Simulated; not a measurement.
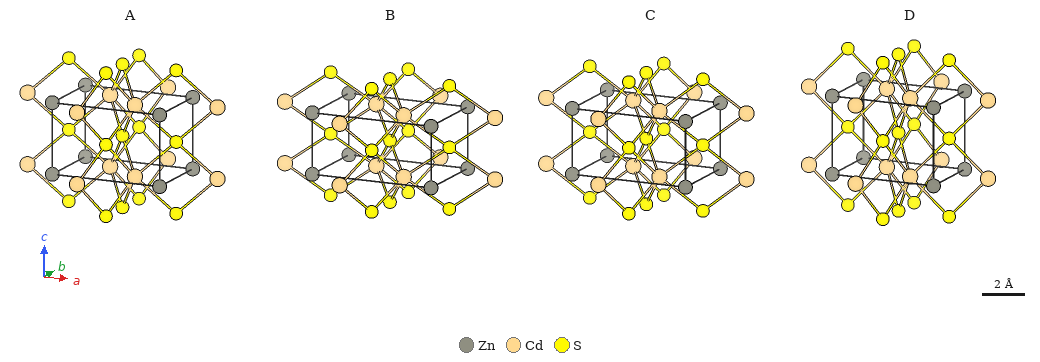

4 geometries from one relaxation of solid ZnCd2S3 (a generated structure, set up in P6/mmm), in shuffled order. The picture is a ball-and-stick view of the cell of the calculation, seen slightly off an axis.

Computed with DFT PBE, scalar-relativistic, plane waves, PAW. Settings: plane-wave cutoff 420 eV; k-point mesh 6 × 6 × 10; occupations gaussian; smearing width 0.1 eV; no spin polarisation; cell and atoms relaxed; force threshold 0.01 eV/Å; at most 80 steps.

### Put them in the order of the run, from the start to the converged end.

D, A, C, B. They are steps 0, 4, 6, 14, at +0.284 eV per cell of the calculation, +0.221 eV per cell of the calculation, +0.102 eV per cell of the calculation relative to the last. The energy falls by 0.284 eV per cell of the calculation in 11 accepted moves (14 points after the start). All forces vanish by symmetry, so only the cell relaxes. Pressure: 0.19 GPa at the start and 0.01 GPa at the end. The line search rejected the trial step at point 12 of the run, counted from 0. At 2 points the geometry stayed and the basis and grid were re-selected for the new cell (energy shift of 34.5 meV per cell of the calculation at most each time). The atoms keep their places relative to the cell (all moves are under 0.005 Å). Cell: a = b 6.643 → 7.796 Å (+17.3 %), c 3.783 → 2.976 Å (−21.3 %). Volume +8.4 %. Among the contacts that change: Cd–S 2.693 → 2.698 Å. Among the angles between lasting bonds that change: S–Cd–S 89.2° → 67.0°, Cd–S–Cd 90.8° → 113.0°, Cd–S–Cd 89.2° → 67.0°. The space group stays P6/mmm (No. 191).

Time and hardware: the PBE cell relaxation behind this (6 atoms in its input) took 9.5 min on one thread of Intel Xeon at 2.5 GHz (Skylake/Cascade Lake), with a peak memory of 0.58 GiB. The command was `dft run input.yaml --threads 1 --pin off --max-ram 2560MiB --backend cpu --events-out ev --progress --plain --runs-dir out`. The host was shared, so the time is rough. The program was a development build.
